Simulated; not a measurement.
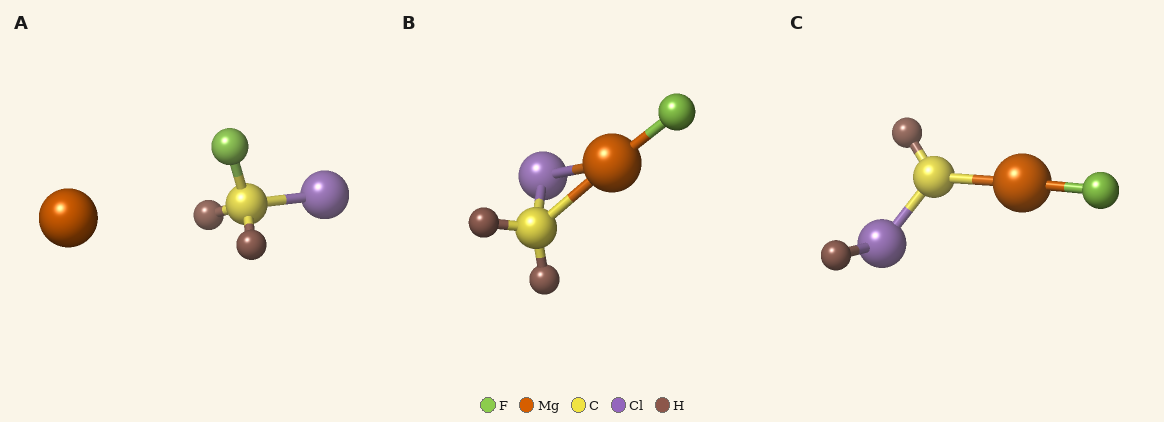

3 stationary structures of one formula. Geometries: PBE0-D4/def2-TZVP. Electronic energies: RHF-CCSD(T) (frozen core)/def2-TZVPP, without zero-point energy. No frequency run is at hand to confirm each as a minimum.

> Rank them by energy, lowest first.

B is lowest (Cs); A lies 2.211 eV above it (Cs), C lies 3.985 eV above it (C1).

Cost: 3 timed runs behind this (CCSD(T)/def2-TZVPP; inputs of 6 atoms) took 20 to 57 s of wall time each, on 2 threads of Arm Neoverse V2. The hosts were shared, so the times are rough. The program was a development build.
